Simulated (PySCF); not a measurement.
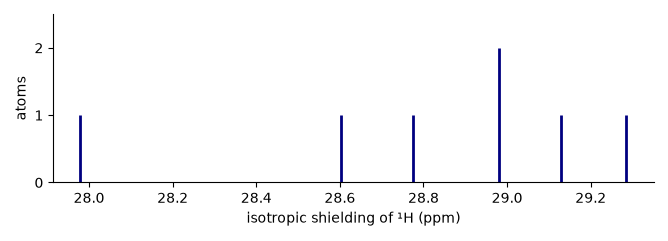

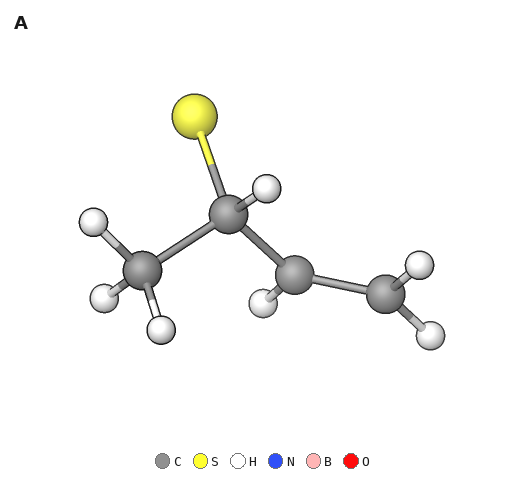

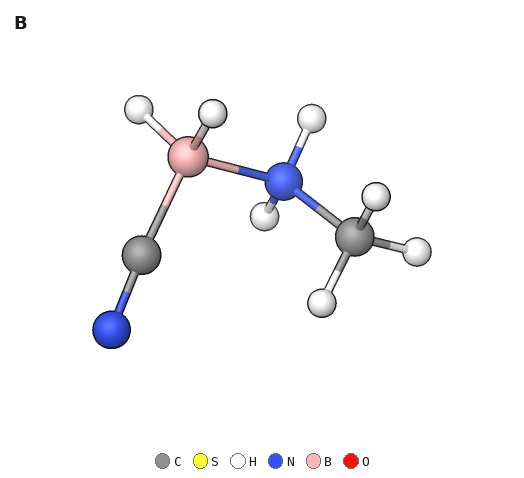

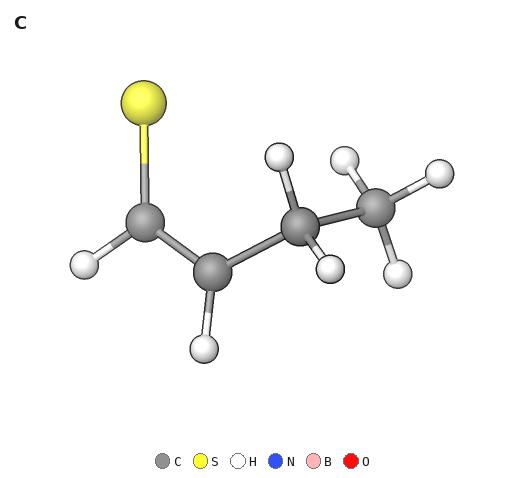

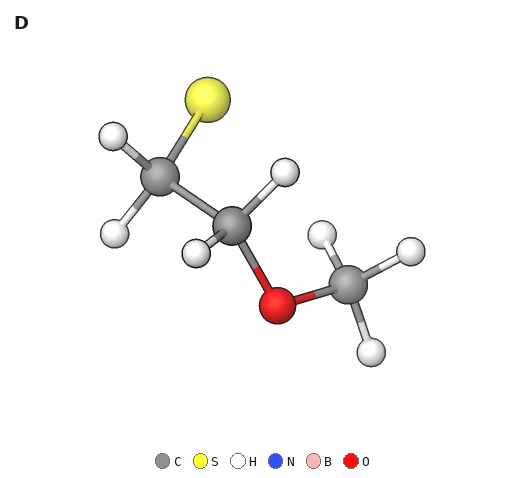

The sticks are computed shieldings of one of the molecules, for one fixed geometry (PBE0-D3(BJ)/def2-SVP) with near-equal lines merged to their mean. Low shielding means a high chemical shift. Method: GIAO ωB97X-D/pcSseg-2 NMR shielding, non-relativistic, gas phase (PySCF 2.14.0).

> Which molecule gives this pattern?

B, `C[NH2+][BH2-]C#N`. Its 7 H atoms give lines at 27.98, 28.60, 28.77, 28.98 (2 atoms), 29.13, 29.29 ppm.

Run times: 4 timed runs behind this (wB97X-D/pcSseg-2 NMR shielding; inputs of 12 atoms) took 33 to 58 s of wall time each, on one thread (processor not recorded).
